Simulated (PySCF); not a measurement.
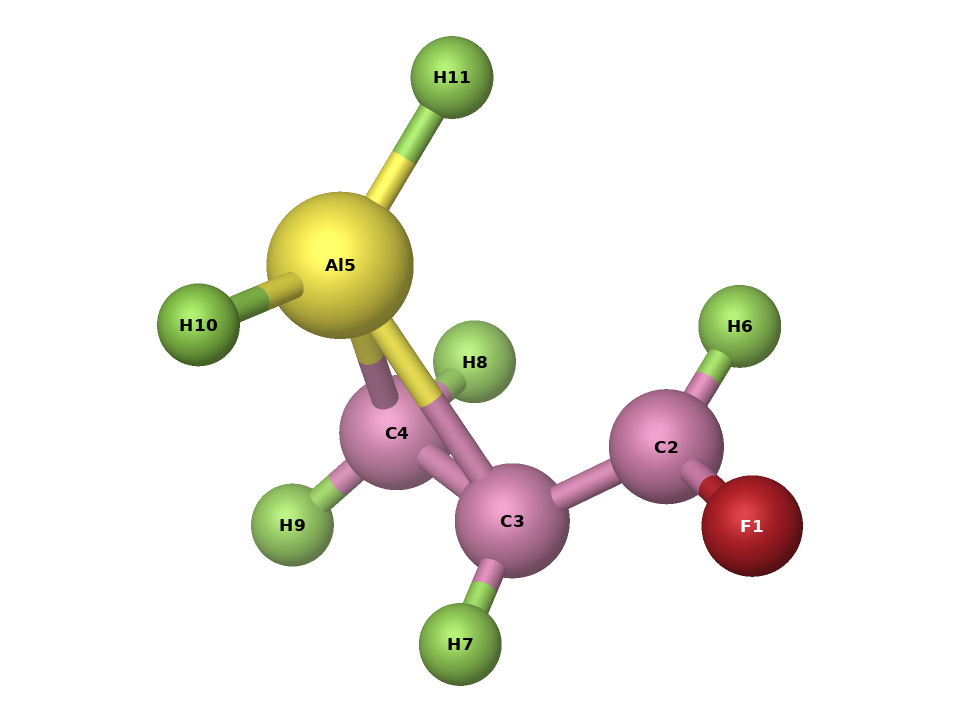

Computed geometry: PBE0-D3(BJ)/def2-SVP optimisation. No frequency run is at hand to confirm it as a minimum. Method: B3LYP/pcJ-1 indirect spin-spin coupling, non-relativistic, gas phase (PySCF 2.14.0). Isotopes: 27Al, 13C, 19F, 1H.

Give the spin–spin coupling constants of these pairs, with the number of bonds between them: F1/C2, F1/C3, F1/H6, F1/H7.

```json
{"pair": "F1, C2", "bonds apart": "1", "J (Hz)": "−344.0"}
{"pair": "F1, C3", "bonds apart": "2", "J (Hz)": "5.5"}
{"pair": "F1, H6", "bonds apart": "2", "J (Hz)": "87.3"}
{"pair": "F1, H7", "bonds apart": "3", "J (Hz)": "18.1"}
```

Density functionals are unreliable for couplings to fluorine, so those rows may be far off.

Timing: the B3LYP/pcJ-1 indirect spin-spin coupling run behind this (11 atoms in its input) took 21 s (wall time) on one thread (processor not recorded).
